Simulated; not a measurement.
**One shape, several levels: doublet GeHSCl2F+**

Aim: a comparison of 6 runs (UHF/STO-3G, UHF/cc-pVDZ, U-revPBE/cc-pVDZ, UMP2/cc-pVDZ, UCCSD/cc-pVDZ, UCCSD(T)/cc-pVDZ) of doublet GeHSCl2F+. 

The results are computed with an electronic-structure code.

72 further runs of the same task are left out: 72 set aside as unsound or not needed. Runs told in other sessions of the task aren't counted.

**1. The molecule**

GeHSCl2F+ has 6 atoms, charge +1, and is taken as a doublet. SMILES of the parent species: `[F][Ge]([SH])([Cl])[Cl]`. The shape is that of a PBE0-D4/def2-TZVP optimisation. This is one conformer, not always the lowest. That shape belongs to the parent species and isn't relaxed for this state.

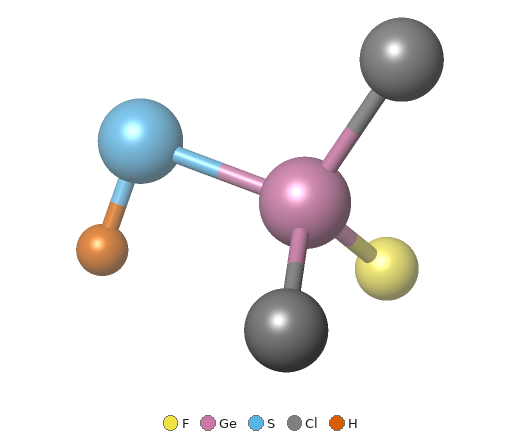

Viewed from a chosen angle; fluorine yellow, germanium pink, sulfur blue, chlorine grey, hydrogen orange.

**2. A single-point energy at UHF/STO-3G (run 1)**

input.yaml

```yaml
crystal:
  periodic: [false, false, false]
  atoms:
    - symbol: F
      position_ang: [1.026900, -1.407000, -0.691200]
    - symbol: Ge
      position_ang: [-0.148100, -0.195600, -0.359900]
    - symbol: S
      position_ang: [-0.244400, 0.240000, 1.774800]
    - symbol: Cl
      position_ang: [-2.016500, -0.953000, -0.997700]
    - symbol: Cl
      position_ang: [0.438900, 1.465300, -1.540500]
    - symbol: H
      position_ang: [0.985300, 0.786300, 1.768500]
basis:
  gaussian:
    orbitals: STO-3G
total_charge: 1
magnetization:
  spin_polarized: true
  initial_magnetization: 1
hamiltonian:
  xc: hf
accuracy: high
output:
  orbitals: {seedname: orbitals}
```

Started as:

```console
$ dft run input.yaml --threads 1 --pin off --max-ram 2610MiB --events-out events.jsonl --progress --plain --runs-dir runs
```

Standard output:

```text
Warning: RAYON_NUM_THREADS=1 ignored (pool sized by the plan → 1); use --threads N
Functional definition: HF
  name "HF"
  exchange = exact_x
  correlation = 0
955 factors; integrals over basis functions are off by at most 2.1e-8 eV
mean field evaluation 1: about -93944.6144 eV, gradient 2.1e1 eV
mean field evaluation 2: about -93944.6879 eV, gradient 2.1e1 eV
mean field evaluation 4: about -93949.8633 eV, gradient 1.6e0 eV
mean field evaluation 8: about -93949.9084 eV, gradient 2.7e-2 eV
mean field -93949.90842262 eV, -3452.5954529961 hartree, gradient 2.4e-8 eV, S^2 0.757006; 0 other end points of the search recorded, 0 dependent functions left out
reference -93949.90842262 eV, -3452.5954529961 hartree; 46, 45 occupied and 5, 6 virtual orbitals, 955 factors
Total energy: -93949.90842262 eV, -3452.5954529961 hartree
```

It took 1.9 s on 1 thread of Arm Neoverse V2, shared host; peak memory 0.2 GiB.

**3. The energy at UHF/cc-pVDZ (run 2)**

in.yaml

```yaml
crystal:
  periodic: [false, false, false]
  atoms:
    - {symbol: F, position_ang: [1.026900, -1.407000, -0.691200]}
    - {symbol: Ge, position_ang: [-0.148100, -0.195600, -0.359900]}
    - {symbol: S, position_ang: [-0.244400, 0.240000, 1.774800]}
    - {symbol: Cl, position_ang: [-2.016500, -0.953000, -0.997700]}
    - {symbol: Cl, position_ang: [0.438900, 1.465300, -1.540500]}
    - {symbol: H, position_ang: [0.985300, 0.786300, 1.768500]}
basis:
  gaussian: {orbitals: cc-pVDZ}
total_charge: 1
accuracy: high
hamiltonian: {xc: hf}
output: {orbitals: {seedname: orbitals}}
magnetization: {spin_polarized: true, initial_magnetization: 1}
```

Started as:

```console
$ dft run in.yaml --threads 1 --pin off --max-ram 2610MiB --events-out events.jsonl --progress --plain --runs-dir runs
```

Standard output:

```text
Warning: RAYON_NUM_THREADS=1 ignored (pool sized by the plan → 1); use --threads N
[... 4 set-up lines as earlier in the session ...]
2231 factors; integrals over basis functions are off by at most 4.4e-9 eV
mean field evaluation 1: about -95008.4390 eV, gradient 3.3e1 eV
mean field evaluation 2: about -95008.4896 eV, gradient 3.3e1 eV
mean field evaluation 4: about -95013.5679 eV, gradient 2.6e0 eV
mean field evaluation 8: about -95013.6629 eV, gradient 1.8e-1 eV
mean field evaluation 16: about -95013.6647 eV, gradient 4.1e-8 eV
mean field evaluation 32: about -95011.7394 eV, gradient 9.2e-1 eV
mean field -95013.66471438 eV, -3491.6877756783 hartree, gradient 4.1e-8 eV, S^2 0.761113; 0 other end points of the search recorded, 0 dependent functions left out
reference -95013.66471438 eV, -3491.6877756783 hartree; 46, 45 occupied and 54, 55 virtual orbitals, 2231 factors
Total energy: -95013.66471438 eV, -3491.6877756783 hartree
```

Wall time 14 s (1 thread of Arm Neoverse V2, shared host); peak memory 0.56 GiB.

Runs 3 to 4 aren't shown in full; the table further down has their settings and results.

**4. The energy at UCCSD/cc-pVDZ (run 5)**

job.yaml

```yaml
crystal:
  periodic: [false, false, false]
  atoms:
    - {symbol: F, position_ang: [1.026900, -1.407000, -0.691200]}
    - {symbol: Ge, position_ang: [-0.148100, -0.195600, -0.359900]}
    - {symbol: S, position_ang: [-0.244400, 0.240000, 1.774800]}
    - {symbol: Cl, position_ang: [-2.016500, -0.953000, -0.997700]}
    - {symbol: Cl, position_ang: [0.438900, 1.465300, -1.540500]}
    - {symbol: H, position_ang: [0.985300, 0.786300, 1.768500]}
basis:
  gaussian: {orbitals: cc-pVDZ}
total_charge: 1
magnetization: {spin_polarized: true, initial_magnetization: 1}
correlation: {method: ccsd, frozen_orbitals: {Cl: 5, F: 1, Ge: 9, H: 0, S: 5}}
accuracy: high
scf: {omitted_lower_state_checks: [cluster_reference, increment]}
```

Started as:

```console
$ dft run job.yaml --threads 1 --pin off --max-ram 2610MiB --events-out events.jsonl --progress --plain --runs-dir runs
```

Standard output:

```text
Warning: RAYON_NUM_THREADS=1 ignored (pool sized by the plan → 1); use --threads N
[... 13 lines left out ...]
25 core orbitals not correlated: weight in the atoms' cores, before any rotation towards them, 1.000 or more for the frozen orbitals, at most 0.000 for the correlated occupied ones
[... 36 lines left out ...]
Total energy: -95033.04467653 eV, -3492.3999761512 hartree
Checks for a lower state left out: cluster_reference, increment
```

Wall time 3.1 min (1 thread of Arm Neoverse V2, shared host); peak memory 1.1 GiB.

**5. A single-point energy at UCCSD(T)/cc-pVDZ (run 6)**

input.yaml

```yaml
basis:
  gaussian:
    orbitals: cc-pVDZ
crystal:
  periodic: [false, false, false]
  atoms:
    - {symbol: F, position_ang: [1.026900, -1.407000, -0.691200]}
    - {symbol: Ge, position_ang: [-0.148100, -0.195600, -0.359900]}
    - {symbol: S, position_ang: [-0.244400, 0.240000, 1.774800]}
    - {symbol: Cl, position_ang: [-2.016500, -0.953000, -0.997700]}
    - {symbol: Cl, position_ang: [0.438900, 1.465300, -1.540500]}
    - {symbol: H, position_ang: [0.985300, 0.786300, 1.768500]}
total_charge: 1
magnetization:
  spin_polarized: true
  initial_magnetization: 1
correlation:
  method: ccsd_t
  frozen_orbitals: {Cl: 5, F: 1, Ge: 9, H: 0, S: 5}
accuracy: high
scf:
  omitted_lower_state_checks: [cluster_reference, increment]
```

Started as:

```console
$ dft run input.yaml --threads 1 --pin off --max-ram 2610MiB --events-out events.jsonl --progress --plain --runs-dir runs
```

Standard output:

```text
Warning: RAYON_NUM_THREADS=1 ignored (pool sized by the plan → 1); use --threads N
[... 13 lines left out ...]
25 core orbitals not correlated: weight in the atoms' cores, before any rotation towards them, 1.000 or more for the frozen orbitals, at most 0.000 for the correlated occupied ones
[... 37 lines left out ...]
Total energy: -95033.54412009 eV, -3492.4183303634 hartree
Checks for a lower state left out: cluster_reference, increment
```

It took 4 min on 1 thread of Arm Neoverse V2, shared host; peak memory 1.1 GiB.

**6. The series**

```csv
run,level,frozen core orbitals,energy (Eh),⟨S²⟩,wall time
1,UHF/STO-3G,–,-3452.595453,0.757,1.9 s
2,UHF/cc-pVDZ,–,-3491.687776,0.761,14 s
3,U-revPBE/cc-pVDZ,–,-3495.350830,0.752,45 s
4,UMP2/cc-pVDZ,25,-3492.355603,0.761,27 s
5,UCCSD/cc-pVDZ,25,-3492.399976,0.761,3.1 min
6,UCCSD(T)/cc-pVDZ,25,-3492.418330,0.761,4 min
```

**7. Summary of results**

| quantity | value |
| --- | --- |
| run 6: total energy | -3492.41833 Eh |
| run 6: correlation energy (25 core orbitals frozen) | -730.6 mEh |
| run 6: (T) correction | -18.35 mEh |
| run 6: ⟨S²⟩ of the reference determinant | 0.761 |
| run 6: T1 diagnostic | 0.015 |

In words: Below the UHF energy at the same shape and in the same basis (cc-pVDZ): UMP2 -667.8 mEh; UCCSD -712.2 mEh; UCCSD(T) -730.6 mEh. In run 1 the basis is minimal, so the values are rough. All runs together took 8.5 min, the longest 4 min.
